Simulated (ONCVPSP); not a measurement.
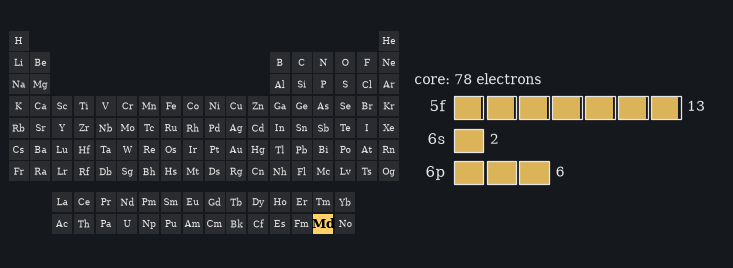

Left, the place of mendelevium in the periodic table; right, the valence shells of the reference configuration: a box for each of the 2l + 1 orbitals, shaded by the share of the shell that is filled, with the electron count at the right.

## Pseudopotential generation, with input and output: Md

- system: mendelevium (Md, Z = 101), core [Xe] 4f14 5d10, reference valence 5f13 6s2 6p6 (an ion of charge +2), valence charge 23.
- method: ONCV potential, PBE, scalar-relativistic, made with ONCVPSP 4.0.1

### Input
```
# ATOM AND REFERENCE CONFIGURATION
# atsym  z   nc   nv     iexc    psfile
  Md 101.00   13    3        4      upf
#
#   n    l    f
    1    0    2.00
    2    0    2.00
    2    1    6.00
    3    0    2.00
    3    1    6.00
    3    2   10.00
    4    0    2.00
    4    1    6.00
    4    2   10.00
    4    3   14.00
    5    0    2.00
    5    1    6.00
    5    2   10.00
    5    3   13.00
    6    0    2.00
    6    1    6.00
#
# PSEUDOPOTENTIAL AND OPTIMIZATION
# lmax
    3
#
#   l,   rc,      ep,       ncon, nbas, qcut
    0    1.12    0.00    3    7    4.70
    1    2.22    0.00    4    8    4.40
    2    2.22    0.23    4    8    4.30
    3    1.12    0.00    4    8   15.10
#
# LOCAL POTENTIAL
# lloc, lpopt,  rc(5),   dvloc0
    3    5    1.12    0.00
#
# VANDERBILT-KLEINMAN-BYLANDER PROJECTORs
# l, nproj, debl
    0    3    2.40
    1    2    3.60
    2    2    1.70
    3    0    2.80
#
# MODEL CORE CHARGE
# icmod, fcfact, rcfact
    2    0.25    0.65
#
# LOG DERIVATIVE ANALYSIS
# epsh1, epsh2, depsh
   -4.00    5.00    0.02
#
# OUTPUT GRID
# rlmax, drl
    6.00    0.01
#
# TEST CONFIGURATIONS
# ncnf
    4
# nvcnf
#   n    l    f
    4
    5    3   13.00
    6    0    2.00
    6    1    6.00
    7    0    2.00
#
    4
    5    3   13.00
    6    0    2.00
    6    1    6.00
    7    0    1.00
#
    3
    5    3   12.00
    6    0    2.00
    6    1    6.00
#
    3
    5    3   11.00
    6    0    2.00
    6    1    6.00
#
```

Command:
```bash
oncvpsp.x < Md.dat > Md.out
```

### Output (extracts)
```
ONCVPSP  (Optimized Norm-Conservinng Vanderbilt PSeudopotential)
scalar-relativistic version 4.0.1

#   n    l    f        energy (Ha)
    1    0    2.00    -5.3914081E+03
    2    0    2.00    -1.0464444E+03
    2    1    6.00    -8.3455190E+02
    3    0    2.00    -2.7212267E+02
    3    1    6.00    -2.1462025E+02
    3    2   10.00    -1.7236741E+02
    4    0    2.00    -7.3275053E+01
    4    1    6.00    -5.4602199E+01
    4    2   10.00    -3.8499307E+01
    4    3   14.00    -2.2318693E+01
    5    0    2.00    -1.7278597E+01
    5    1    6.00    -1.1284282E+01
    5    2   10.00    -5.7480420E+00
    5    3   13.00    -7.4677306E-01
    6    0    2.00    -2.8315837E+00
    6    1    6.00    -1.4774029E+00

Reference configufation results
  iterations    28
  all-electron total energy (Ha)   -3.56532821D+04

Begin loop to  construct optimized pseudo wave functions
and semi-local pseudopoentials for all angular momenta

WARNING wellstate: negative energy specified for n= 7 l=  0
WARNING scattering state with energy  0.25000000
WARNING will be used for the first projector

   Wellstate for l =  0  n =  8
     eigenvalue =   0.2500
     asymptotic potential =   0.7500
     half-point radius =  4.3025

   Wellstate for l =  0  n =  9
     eigenvalue =   2.6500
     asymptotic potential =   3.1500
     half-point radius =  3.2417

Calculating optimized projector #   1

 for l=   0

    Fraction of norm inside rc  0.409380
    Optimizing pswf for qcut=   4.69 a_B^-1,  ecut=  10.98 Ha
    Residual kinetic energy error=  7.42D-02 Ha

    Energy error per electron        Cutoff
         Ha          eV             Ha
         0.01000     0.27211       47.94
         0.00100     0.02721      103.78

Calculating optimized projector #   2

 for l=   0

    Fraction of norm inside rc  0.028771
    Optimizing pswf for qcut=   4.69 a_B^-1,  ecut=  10.98 Ha
    Residual kinetic energy error=  1.63D-02 Ha

    Energy error per electron        Cutoff
         Ha          eV             Ha
         0.01000     0.27211       12.53
         0.00100     0.02721       60.31
         0.00010     0.00272      156.80

Calculating optimized projector #   3

 for l=   0

    Fraction of norm inside rc  0.025727
    Optimizing pswf for qcut=   4.69 a_B^-1,  ecut=  10.98 Ha
    Residual kinetic energy error=  3.92D-02 Ha

    Energy error per electron        Cutoff
         Ha          eV             Ha
         0.01000     0.27211       15.13
         0.00100     0.02721       58.92
         0.00010     0.00272      198.77
         0.00001     0.00027      351.24

   Wellstate for l =  1  n =  9
     eigenvalue =   2.1226
     asymptotic potential =   2.6226
     half-point radius =  4.2393

Calculating optimized projector #   1

 for l=   1

    Fraction of norm inside rc  0.885139
    Optimizing pswf for qcut=   4.40 a_B^-1,  ecut=   9.68 Ha
    Residual kinetic energy error=  5.03D-05 Ha

    Energy error per electron        Cutoff
         Ha          eV             Ha
         0.01000     0.27211        5.07
         0.00100     0.02721        6.59
         0.00010     0.00272        7.90
         0.00001     0.00027       37.30

Calculating optimized projector #   2

 for l=   1

    Fraction of norm inside rc  0.101106
    Optimizing pswf for qcut=   4.40 a_B^-1,  ecut=   9.68 Ha
    Residual kinetic energy error=  8.41D-04 Ha

    Energy error per electron        Cutoff
         Ha          eV             Ha
         0.01000     0.27211        5.67
         0.00100     0.02721        8.85
         0.00010     0.00272       44.41
         0.00001     0.00027       55.39

WARNING wellstate: moderately localized bound state found for n= 6 l=  2
WARNING scattering state with energy  0.05000000
WARNING will be used for the first projector

   Wellstate for l =  2  n =  7
     eigenvalue =   0.0500
     asymptotic potential =   0.5500
     half-point radius =  5.5028

   Wellstate for l =  2  n =  8
     eigenvalue =   1.7500
     asymptotic potential =   2.2500
     half-point radius =  3.9206

Calculating optimized projector #   1

 for l=   2

    Fraction of norm inside rc  0.171829
    Optimizing pswf for qcut=   4.31 a_B^-1,  ecut=   9.27 Ha
    Residual kinetic energy error=  1.84D-05 Ha

    Energy error per electron        Cutoff
         Ha          eV             Ha
         0.01000     0.27211        4.82
         0.00100     0.02721        6.68
         0.00010     0.00272        8.24
         0.00001     0.00027       11.42

Calculating optimized projector #   2

 for l=   2

    Fraction of norm inside rc  0.107115
    Optimizing pswf for qcut=   4.31 a_B^-1,  ecut=   9.27 Ha
    Residual kinetic energy error=  1.24D-04 Ha

    Energy error per electron        Cutoff
         Ha          eV             Ha
         0.01000     0.27211        6.17
         0.00100     0.02721        7.50
         0.00010     0.00272       10.05
         0.00001     0.00027       35.04

Calculating optimized projector #   1

 for l=   3

    Fraction of norm inside rc  0.630192
    Optimizing pswf for qcut=  15.10 a_B^-1,  ecut= 113.98 Ha
    Residual kinetic energy error=  1.31D-06 Ha

    Energy error per electron        Cutoff
         Ha          eV             Ha
         0.01000     0.27211       71.90
         0.00100     0.02721       85.95
         0.00010     0.00272       97.43
         0.00001     0.00027      105.99

Construct Vanderbilt / Kleinmman-Bylander projectors

B matrix Hermiticity error, ll=   0
   1   2   -4.1682E-04
   1   3    7.8054E-04
   2   3    1.0396E-04

  Orthonormal projector coefficients -1.3329E+02  3.0236E+01  5.0607E+00

B matrix Hermiticity error, ll=   1
   1   2    3.5589E-04

  Orthonormal projector coefficients  1.6920E+01  1.3638E+00

B matrix Hermiticity error, ll=   2
   1   2    9.5644E-05

  Orthonormal projector coefficients  1.0102E+01  7.0451E-01

Model core correction analysis
  based on d2Exc/dn_idn_j

d2excae - all-electron derivatives

   -1.551865D-02   -1.434291D-02   -1.040549D-02
   -1.434280D-02   -2.136582D-02   -1.669613D-02
   -1.040533D-02   -1.669604D-02   -2.001937D-02

d2excps - pseudofunction derivatives with no core correction

   -2.603854D-02   -1.976767D-02   -1.410807D-02
   -1.976754D-02   -2.441645D-02   -1.814285D-02
   -1.410799D-02   -1.814291D-02   -1.923214D-02

rms 2nd derivative error    4.842581E-03

amplitude prefactor, scale prefactor
    5.1402    1.3067

d2excps - pseudofunction derivatives with core correction

   -1.779507D-02   -1.596533D-02   -1.201429D-02
   -1.596520D-02   -2.149905D-02   -1.669367D-02
   -1.201417D-02   -1.669364D-02   -1.849715D-02

rms 2nd derivative error    1.412564E-03

Pseudoatom total energy -183.413663

Diagnostic tests using Vanderbilt-Kleinman-Bylander pseudopotentials
  1 or more projectors used as specified by nproj input data

   l    rcore       rmatch      e in        delta e   norm test  slope test

   0   1.1263799   1.1605792  -2.8315837   0.0003395   1.0001838   1.0017944
   0   1.1263799   1.1605792   0.2500000   0.0013137   1.0006836   1.0006836
   0   1.1263799   1.1605792   2.6500000   0.0010890   1.0009639   1.0009639

   1   2.2276896   2.2953271  -1.4774029  -0.0000002   1.0001372   1.0001422
   1   2.2276896   2.2953271   2.1225971   0.0000405   1.0001996   1.0001996

   2   2.2276896   2.2953271   0.0500000  -0.0000015   1.0000511   1.0000511
   2   2.2276896   2.2953271   1.7500000   0.0000265   1.0001672   1.0001672

   3   1.1263799   1.1605792  -0.7467731   0.0000300   1.0000097   0.9999718

 Testing for bound ghosts
   n   l    E NL Schr. Eq   E Basis Diag.   E Cutoff

       0                      -47.280421    205.48  WARNING - GHOST(-)
       0                       -3.068991    205.48  WARNING - GHOST(-)
   1   0       -2.831244       -2.830005    205.48

       1                       -4.116067     61.25  WARNING - GHOST(-)
   2   1       -1.477403       -1.477327     61.25

   3   2       -0.476648       -0.473663     70.02

 Testing for highly-localized positive-energy ghosts
       l    <radius>/rc     E Basis Diag.   E Cutoff

       0        0.776458       22.456473    205.48  WARNING - GHOST(+)

       2        0.249648        0.774778     70.02  WARNING - GHOST(+)

Test configuration 0

   n   l     f        eae           eps        diff
   1   0  2.0000-5391.40813949
   2   0  2.0000-1046.44444750
   2   1  6.0000 -834.55190271
   3   0  2.0000 -272.12266908
   3   1  6.0000 -214.62024555
   3   2 10.0000 -172.36740523
   4   0  2.0000  -73.27505294
   4   1  6.0000  -54.60219918
   4   2 10.0000  -38.49930719
   4   3 14.0000  -22.31869314
   5   0  2.0000  -17.27859717
   5   1  6.0000  -11.28428234
   5   2 10.0000   -5.74804203
   5   3 13.0000   -0.74677306   -0.74674308    3.00D-05
   6   0  2.0000   -2.83158372   -2.83124420    3.40D-04
   6   1  6.0000   -1.47740290   -1.47740310   -1.93D-07

    Total energies and differences
      AE_ref= -3.56532821D+04  AE_tst= -3.56532821D+04  dif=  0.00D+00
      PS_ref= -1.83413663D+02  PS_tst= -1.83413663D+02  dif=  5.68D-14
      PSP excitation error= -5.68D-14

Test configuration 1

psatom: WARNING lschvkbb convergence error n,l,iter=   1   0   3
ea(ii),et,emin,emax -2.831244E+00 -3.100571E+00 -3.100571E+00 -3.100571E+00
run_config: WARNING for fully non-local PS atom, stg. 2
 WARNING no output for configuration 2

Test configuration 2

psatom: WARNING lschvkbb convergence error n,l,iter=   1   0   4
ea(ii),et,emin,emax -2.827730E+00 -3.099559E+00 -3.099559E+00 -3.099559E+00
run_config: WARNING for fully non-local PS atom, stg. 2
 WARNING no output for configuration 3

Test configuration 3

   n   l     f        eae           eps        diff
   1   0  2.0000-5392.01031795
   2   0  2.0000-1047.05572702
   2   1  6.0000 -835.16288792
   3   0  2.0000 -272.74335020
   3   1  6.0000 -215.24097703
   3   2 10.0000 -172.98791294
   4   0  2.0000  -73.89436975
   4   1  6.0000  -55.22113565
   4   2 10.0000  -39.11825577
   4   3 14.0000  -22.93866888
   5   0  2.0000  -17.89507337
   5   1  6.0000  -11.89692537
   5   2 10.0000   -6.35322908
   5   3 12.0000   -1.31483222   -1.31371709    1.12D-03
   6   0  2.0000   -3.38007609   -3.37737208    2.70D-03
   6   1  6.0000   -1.97898651   -1.98105007   -2.06D-03

    Total energies and differences
      AE_ref= -3.56532821D+04  AE_tst= -3.56522548D+04  dif=  1.03D+00
      PS_ref= -1.83413663D+02  PS_tst= -1.82388697D+02  dif=  1.02D+00
      PSP excitation error=  2.37D-03

Test configuration 4

   n   l     f        eae           eps        diff
   1   0  2.0000-5392.68096657
   2   0  2.0000-1047.73719107
   2   1  6.0000 -835.84399637
   3   0  2.0000 -273.43612652
   3   1  6.0000 -215.93375780
   3   2 10.0000 -173.68047046
   4   0  2.0000  -74.58407303
   4   1  6.0000  -55.91011631
   4   2 10.0000  -39.80714309
   4   3 14.0000  -23.62896027
   5   0  2.0000  -18.57820429
   5   1  6.0000  -12.57432515
   5   2 10.0000   -7.02025478
   5   3 11.0000   -1.93926984   -1.93729644    1.97D-03
   6   0  2.0000   -3.97394472   -3.96840722    5.54D-03
   6   1  6.0000   -2.51992902   -2.52544993   -5.52D-03

    Total energies and differences
      AE_ref= -3.56532821D+04  AE_tst= -3.56506301D+04  dif=  2.65D+00
      PS_ref= -1.83413663D+02  PS_tst= -1.80767456D+02  dif=  2.65D+00
      PSP excitation error=  5.83D-03
```

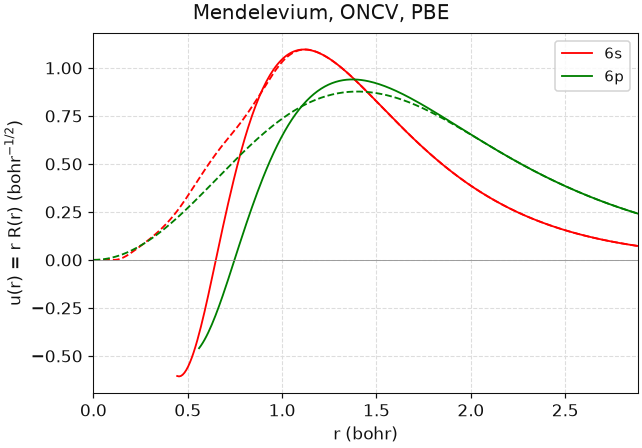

Pseudo-waves (dashed) against the all-electron radial functions (solid). The innermost oscillations of some all-electron curves aren't drawn. Reference configuration 5f13 6s2 6p6.

- Matching radii: 6s at 1.12 bohr; 6p at 2.22 bohr. The curves merge smoothly, so the plot gives these only roughly.
- Nodes of the pseudo-waves: 6s has no node; 6p has no node.
- Cutoffs needed: 104 Ha (loose) and more than the generator's table reaches (tight), as the cutoffs at which the residual kinetic energy of the hardest occupied pseudo-wave falls to 1 and 0.1 mHa per electron. The potential isn't sound: its ghost test gives GHOST(-) flagged for s at -1286.6 eV, s at -83.5 eV, p at -112.0 eV; GHOST(+) flagged for d at 21.1 eV (flags above 300 eV left out).

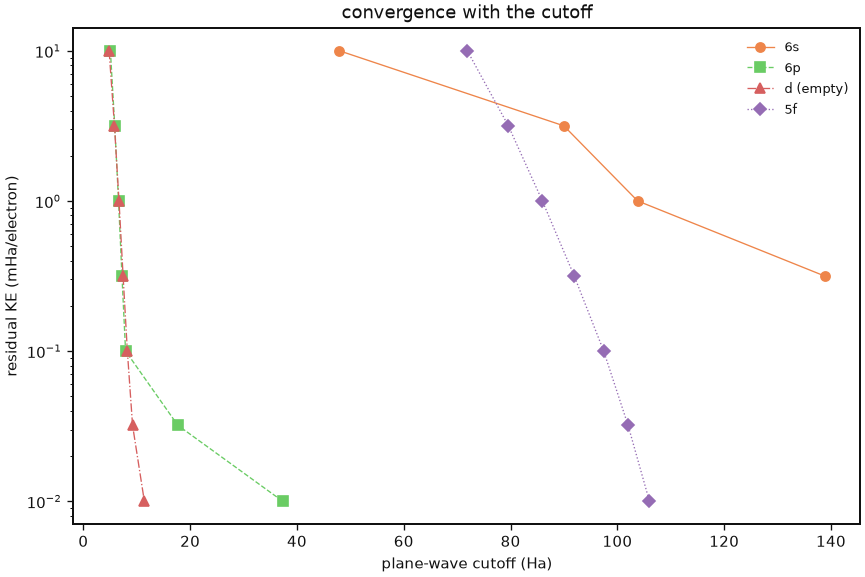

Residual kinetic energy of the pseudo-waves (the first of each channel, and further valence shells) beyond the plane-wave cutoff, as the generator prints it.

- Cutoffs for the occupied states: 104 Ha for 1 mHa and more than the generator's table reaches for 0.1 mHa per electron. The first is set by 6s.
- Hardest wave at 1 mHa per electron: 6s, with rc = 1.12 bohr and qcut = 4.7 1/bohr. The optimisation minimises, but can't always remove, the kinetic energy above qcut²/2 = 11.0 Ha, and a larger rc would as a rule soften the wave at some cost in transferability.
- Cutoffs for 1 mHa per electron: 6s: 104 Ha; 5f: 86 Ha; d (empty): 6.7 Ha; 6p: 6.6 Ha.

### Summary

- outcome: generated, with a ghost state
- cutoffs needed: 104 Ha and more than the generator's table reaches (the cutoffs at which the residual kinetic energy of the hardest occupied pseudo-wave falls to 1 and 0.1 mHa per electron)
- ghost test: GHOST(-) flagged for s at -1286.6 eV, s at -83.5 eV, p at -112.0 eV; GHOST(+) flagged for d at 21.1 eV (flags above 300 eV left out)
- configuration tests: 2 of 4 tests not solved
- rms error of d²Exc/dni dnj: 4.84 mHa without and 1.41 mHa with the model core
- largest excitation error among the tests solved: +159 meV (all-electron minus pseudo) for 5f11 6s2 6p6
- clearest signs, in the scattering phases, of states that the all-electron atom lacks: d near 0.8 Ha
- range over which the phases arctan(r R′/R) at the test radius agree within 0.05 rad (a looser test near the poles than one of phase shifts): p: over the whole range computed; d: up to about 0.8 Ha; f: over the whole range computed; s: not judged, the stored energies step over a narrow level
- hardware: 1 CPU thread, shared host
- wall time: 6 s

### Remarks

The potential has a bound ghost state, so it can't be used as it stands. Warnings of the program, in the generation or the tests: wellstate: moderately localized bound state found for n= 6 l= 2; wellstate: negative energy specified for n= 7 l= 0.
